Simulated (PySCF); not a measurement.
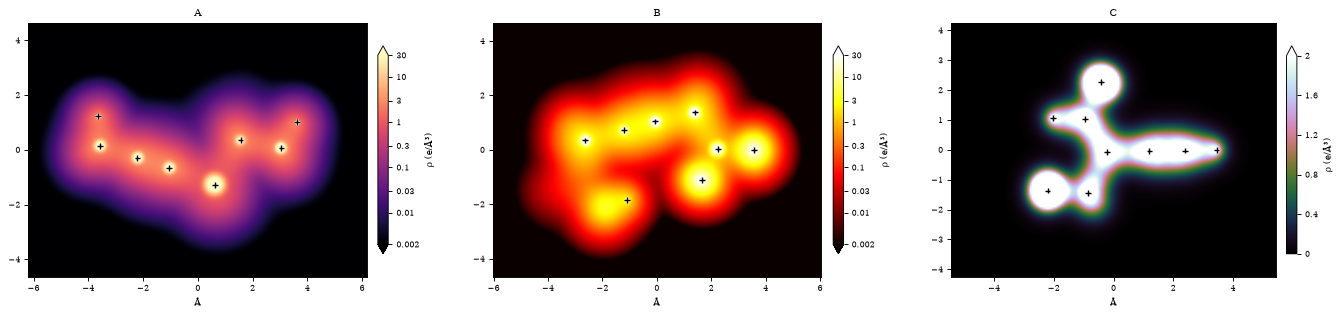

The electron density of 3 systems, each on a plane through atoms (crosses mark nuclei in the plane).

The calculation used PBE0/pcSseg-1, SCF density, gas phase, non-relativistic in PySCF.

System 1: C4H6B2F2O2 (SMILES OB(O)CC#CCB(F)F), the plane of atoms C7, B8 and F9. Geometry: GFN2-xTB, MD frame at 250 fs, 300 K.

```xyz
16

O     3.1430    0.9291   -0.2262
B     1.9759    0.3679    0.3214
O     1.4905    1.0465    1.3584
C     1.3308   -1.0674   -0.1265
C    -0.1397   -1.1063    0.1367
C    -1.3283   -0.9180    0.0823
C    -2.8010   -0.7346    0.1750
B    -3.1244    0.4100    1.2385
F    -2.1647    1.0256    1.8386
F    -4.3607    0.7457    1.6155
H     3.5539    1.5446    0.3827
H     0.6511    0.7865    1.6808
H     1.6625   -1.2263   -1.1146
H     1.9612   -1.7853    0.3864
H    -3.2667   -1.7131    0.4547
H    -3.2451   -0.4706   -0.8337
```

System 2: C5H4F2 (SMILES C#C/C(=C\F)CF), the plane of atoms F5, C4 and H9. Geometry: GFN2-xTB, NEB image 0 of 0 to 8.

```xyz
11

C    -1.0096    2.2495    0.2008
C    -0.4487    1.1924    0.1098
C     0.2174   -0.0512    0.0007
C     1.5441   -0.1652    0.0220
F     2.3524    0.8933    0.1488
C    -0.6737   -1.2542   -0.1476
F     0.0496   -2.4117   -0.2495
H    -1.4922    3.1775    0.2804
H     2.0821   -1.0975   -0.0589
H    -1.3327   -1.3585    0.7232
H    -1.2832   -1.1718   -1.0559
```

System 3: C7H13P (SMILES CC#CP(C)C(C)C), the plane of atoms C2, C1 and H10. Geometry: PBE0-D3(BJ)/def2-SVP.

| atom | x (Å) | y (Å) | z (Å) |
| --- | --- | --- | --- |
| C | 3.6782 | -1.7460 | 0.0301 |
| C | 2.4868 | -0.9439 | -0.1815 |
| C | 1.4862 | -0.2693 | -0.3524 |
| P | 0.0424 | 0.6772 | -0.7467 |
| C | 0.4520 | 2.2467 | 0.1484 |
| C | -1.1874 | -0.0994 | 0.4393 |
| C | -2.4778 | 0.7126 | 0.4353 |
| C | -1.4344 | -1.5506 | 0.0478 |
| H | 3.9810 | -2.2688 | -0.8913 |
| H | 3.5114 | -2.5054 | 0.8103 |
| H | 4.5229 | -1.1173 | 0.3534 |
| H | -0.3728 | 2.9637 | 0.0229 |
| H | 0.6391 | 2.0825 | 1.2205 |
| H | 1.3513 | 2.6837 | -0.3090 |
| H | -0.7379 | -0.0682 | 1.4475 |
| H | -3.2228 | 0.2532 | 1.1048 |
| H | -2.3234 | 1.7471 | 0.7775 |
| H | -2.9172 | 0.7524 | -0.5751 |
| H | -2.1418 | -2.0238 | 0.7479 |
| H | -1.8674 | -1.6190 | -0.9635 |
| H | -0.5027 | -2.1357 | 0.0580 |

### Match each panel to its system.

Panel A is system 3, C7H13P: the plane holds C, P and H. C–C (1.22 Å): ρ is about 2.6 e/Å³ halfway. Panel B is system 1, C4H6B2F2O2: the plane holds C, B, F and H. C–C (1.20 Å): the density is about 2.7 e/Å³ at the midpoint. Panel C is system 2, C5H4F2: the plane holds C, F and H. C–C (1.20 Å): ρ at the midpoint is about 2.7 e/Å³.

Timing: 3 timed runs behind this (PBE0/pcSseg-1 NMR shielding; inputs of 11 to 21 atoms) took 16 to 38 s of wall time each, on one thread of AMD EPYC 7R13 or Intel Xeon Platinum 8488C. The hosts were shared, so the times are rough.
